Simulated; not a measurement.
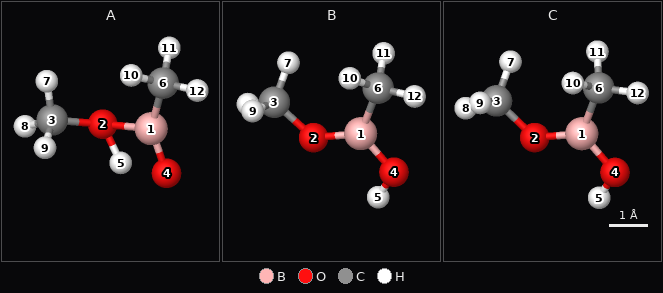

3 geometries from a converged minimum-energy path of C₂H₇BO₂, shuffled. Style: ball-and-stick. Shown at a tilt.

Computed with an electronic-structure code, RKS PBE-D4/def2-SVP. Set-up: 9 movable images; climbing image; force threshold 0.05 eV/Å; iteration limit 60; starting path through a guess of the saddle point.

Q: Which frame is the top of the path?

A: A. In order along the path, whose images run from 0 to 10: C (image 0, 0.00 eV), B (image 1, +0.01 eV), A (image 6, +1.91 eV). Breaking: B1–O2 (1.38 → 1.62 at the top → 2.67 Å), O4–H5 (0.98 → 1.45 at the top → 2.14 Å). Forming: O2–H5 (2.34 → 1.13 at the top → 0.98 Å).

Time and hardware: of two timed runs behind this, the shorter needed 32 s of wall time and the longer 1.9 min, on 2 threads of AMD EPYC 9R45 (Zen 5). The hosts were shared, and the program was a development build.
